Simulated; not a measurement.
# AlH6NO: what the fields show

Input

```
crystal:
  periodic: [false, false, false]
  atoms:
    - { symbol: Al, position_ang: [-0.030859, -0.163602, -0.185108] }
    - { symbol: H, position_ang: [-0.154903, -0.261608, 1.379351] }
    - { symbol: H, position_ang: [1.337856, -0.092027, -0.95712] }
    - { symbol: "N", position_ang: [-1.559324, -0.268158, -1.091632] }
    - { symbol: H, position_ang: [-2.474381, -0.390508, -0.676121] }
    - { symbol: H, position_ang: [-1.633993, -0.225943, -2.100968] }
    - { symbol: O, position_ang: [-0.217135, 2.402445, 1.291575] }
    - { symbol: H, position_ang: [-1.147087, 2.651037, 1.164404] }
    - { symbol: H, position_ang: [-0.265774, 1.555764, 1.801819] }
basis:
  gaussian: { orbitals: "6-31G*" }
hamiltonian:
  xc: b3lyp
  dispersion: d4
relax:
  f_tol: 0.03
  max_steps: 50
output:
  orbitals: {}
```

Run with:

```sh
dft run input.yaml --threads 1 --pin off --max-ram 2048MiB --backend cpu --events-out ev --progress --plain --runs-dir out
```

The fields are those of the relaxed geometry.

All numbers below come from RKS B3LYP-D4/6-31G* in the program.

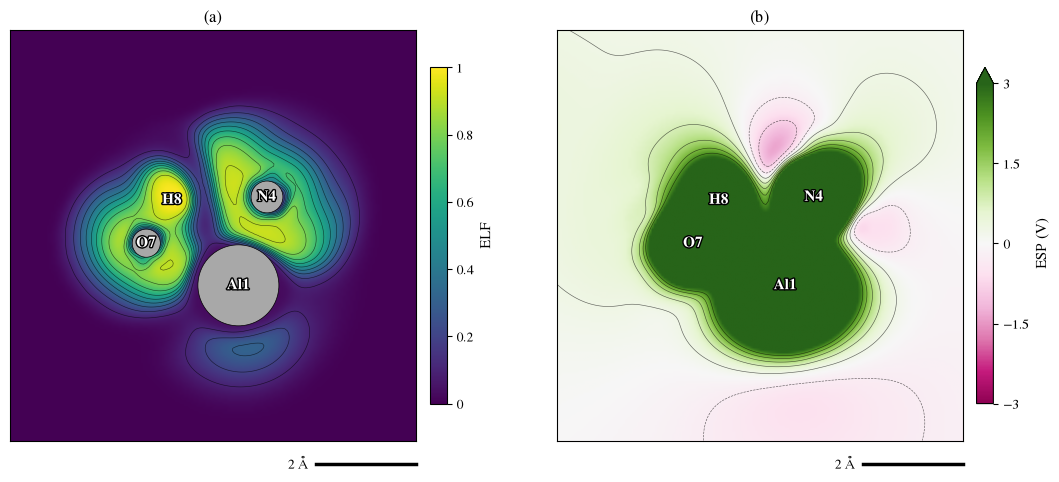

Figure 1. (a) electron localisation function; (b) electrostatic potential on the plane of atoms Al1, O7 and H8. Grey discs cover the atomic cores in the ELF map.

What does the map show?

Answer. Atoms in the plane: Al, N, O and H.
Al–N (1.86 Å): the ELF peaks at about 0.90 in the valence shell of N, 0.7 Å from its nucleus, and is about 0.70 at the midpoint.
Al–O (2.03 Å): the ELF peaks at about 0.90 in the valence shell of O, 0.6 Å from its nucleus, and is about 0.45 at the midpoint.
The ELF also peaks beside N4, away from the bonds: lone-pair regions.
In this plane, outside the dense part of the molecule, the potential is most negative (−1.3 V) near N4.

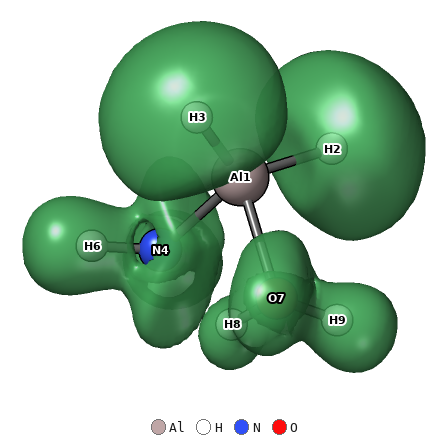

Figure 2. Isosurface of the ELF at 0.75 (green), seen at a tilt. Core shells and regions of very low density are left out.

What do the ELF domains correspond to?

Answer. The surface consists of two regions around hydrogen nuclei, one joined region spread over several atoms (H, N), in which their bonds and any lone pairs are merged and one joined region spread over several atoms (H, O), in which their bonds and any lone pairs are merged.

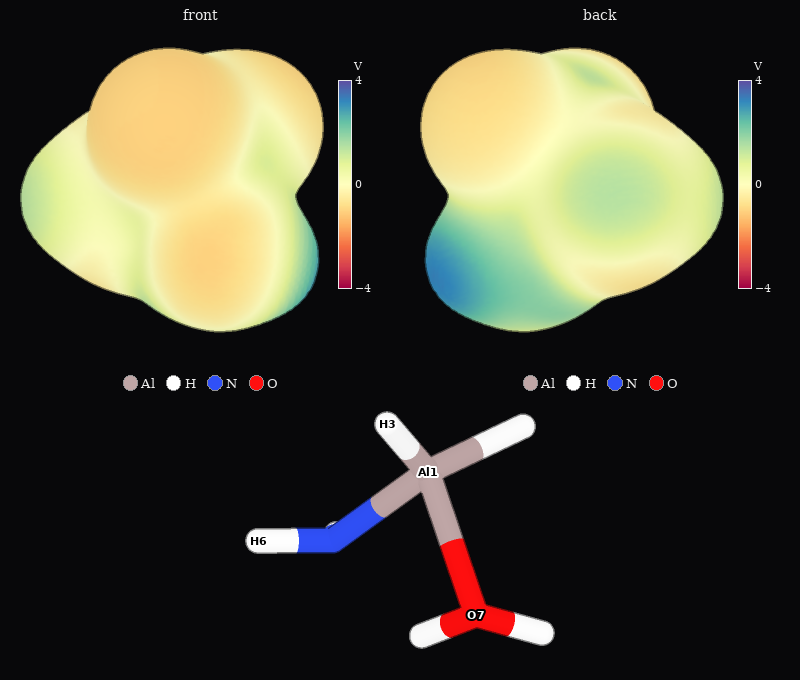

Figure 3. The electrostatic potential painted on the density surface at 0.002 e/bohr³, seen from the front and from behind; the colour scale runs from red (negative) to blue (positive). The bare structure is drawn below in the same view.

Describe the electrostatic potential map.

Answer. The most negative region (about −1.0 V) lies over H3 and O7, the most positive (about +3.2 V) over H9.

The B3LYP-D4/6-31G* relaxation behind this (9 atoms in its input) took 14 s (wall time) on one thread of AMD EPYC 9R45 (Zen 5), with a peak memory of 0.15 GiB. The host was shared, so the time is rough. The program was a development build.
